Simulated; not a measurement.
# H$_{5}$OPSi···HBr: what the fields show

```xyz
10

Si   -0.8687    0.2486    0.4215
Br    1.4480   -2.5290    0.2898
H    -1.5360   -1.0290   -0.0094
H    -1.9222    1.2740    0.6770
O    -0.0193    0.1075    1.8405
H     1.7690   -1.4489   -0.6682
P     0.4834    0.8296   -1.2257
H     0.6213   -0.6148    1.8559
H     0.5445    2.2255   -0.9537
H    -0.5202    0.9365   -2.2278
```

Not at a stationary point (largest force 1.0 eV/Å).

These are results of RKS PBE0/def2-SVP, not measurements.

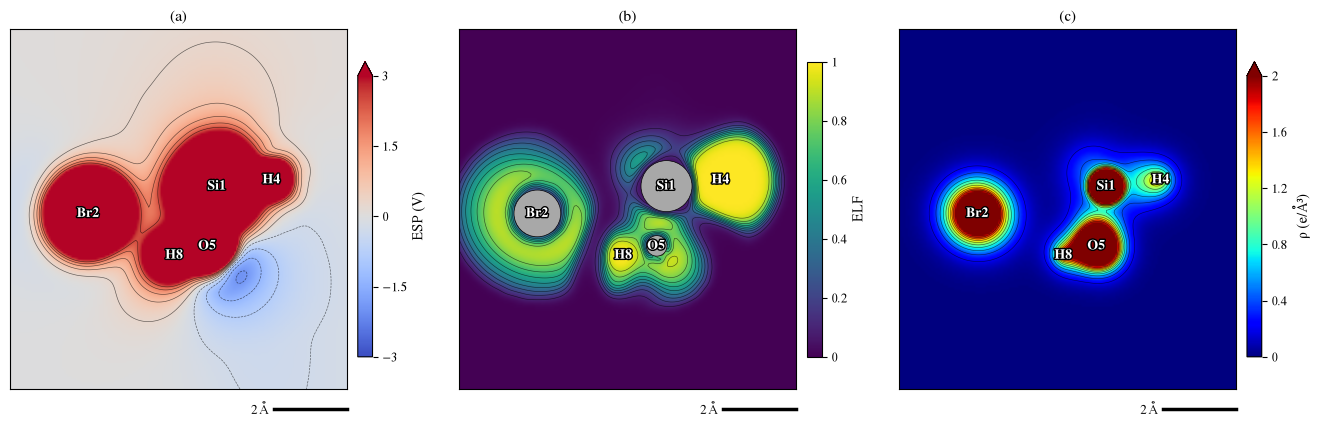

Figure 1. (a) molecular electrostatic potential; (b) electron localisation function; (c) electron density on the plane of atoms Si1, O5 and H8. Grey discs cover the atomic cores in the ELF map.

What does the map show?

- The plane passes through Si, Br, H and O nuclei.
- Br2···H8 (2.61 Å): the density falls to about 0.1 e/Å³ on the way; the ELF dips to about 0.05 between them.
- Si–O (1.66 Å): the density is about 1.1 e/Å³ at the midpoint; the ELF peaks at about 0.90 between the atoms; a shared but strongly polarised pair.
- O–H (0.97 Å): ρ is about 3.6 e/Å³ halfway; the ELF climbs to about 1 towards the hydrogen, as it does in any bond to H (an ordinary covalent bond to hydrogen).
- Si–H (1.49 Å): ρ at the midpoint is about 0.77 e/Å³; the ELF climbs to about 1 towards the hydrogen.
- The ELF also peaks beside O5 and Br2, away from the bonds: lone-pair regions.
- Outside the dense part of the complex the potential is most negative (−2.0 V) near O5.

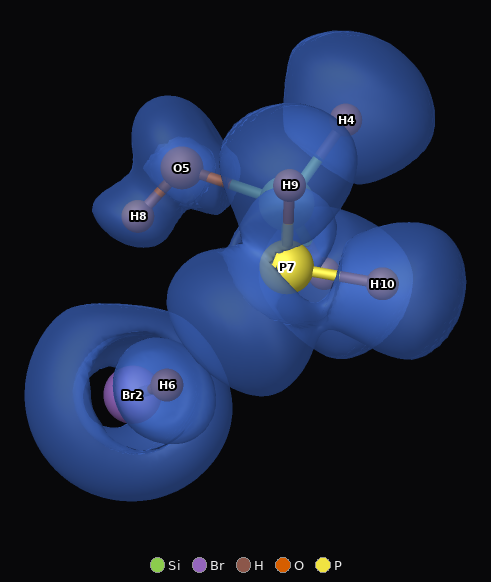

Figure 2. Isosurface of the electron localisation function at 0.75 (blue), seen at an oblique angle. Only the valence region is drawn (cores and ρ < 0.01 e/Å³ removed).

Describe the localisation domains.

At this value the surface marks out three regions around hydrogen nuclei, one ring or bowl of non-bonding electrons around Br, one joined region spread over several atoms (H, O), in which their bonds and any lone pairs are merged and one joined region spread over several atoms (H, P), in which their bonds and any lone pairs are merged.

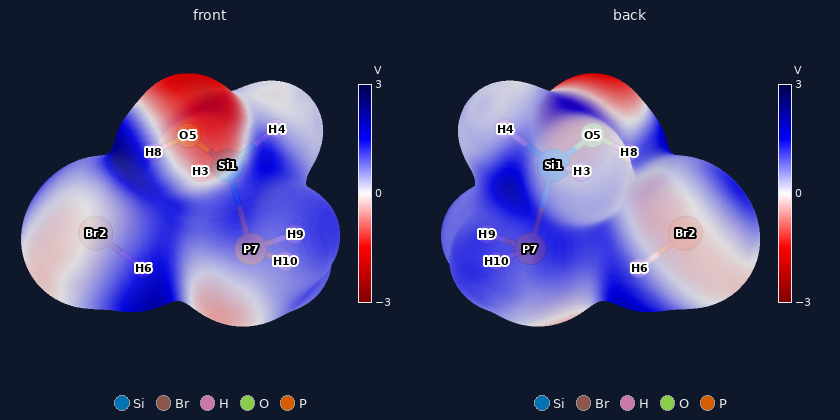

Figure 3. The molecular electrostatic potential painted on the density surface at 0.004 e/bohr³, seen from the front and from behind; red is negative and blue positive.

Which sites attract a positive test charge, and which a negative one?

A positive charge is drawn to the negative regions and a negative charge to the positive ones. The most negative region (about −1.7 V) lies over O5, the most positive (about +2.3 V) over H8. Br2 shows a σ-hole: about +1.4 V at the tip opposite its bond, against about +0.1 V on its flanks. O5 is a likely acceptor of a hydrogen bond.

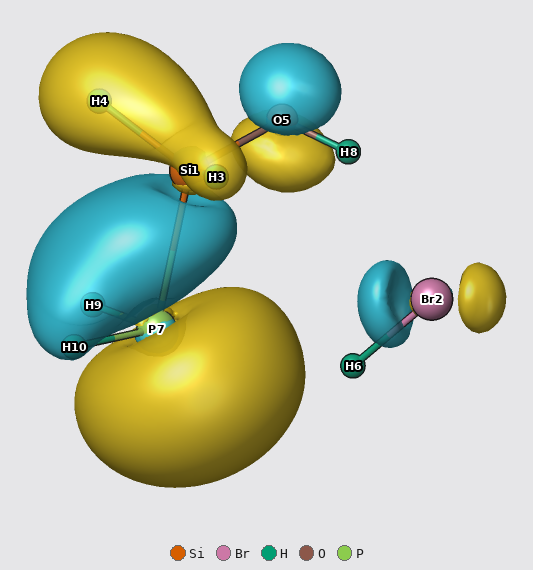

Figure 4. The HOMO at ±0.08 Å⁻³ᐟ² (yellow and cyan are the two phases), seen at an oblique angle.

Where does this orbital lie, and at what energy?

By Hirshfeld shares it lies mainly on P7 (about 65 %) and Si1 (about 15 %). Its energy is −7.57 eV.

The PBE0/def2-SVP relaxation behind this (10 atoms in its input) took 35 s on 2 threads of Arm Neoverse V2, with a peak memory of 0.27 GiB. The command was `dft run input.yaml --threads 2 --pin off --max-ram 3072MiB --backend cpu --events-out ev --progress --plain --runs-dir out`. The host was shared with other jobs. The program was a development build.
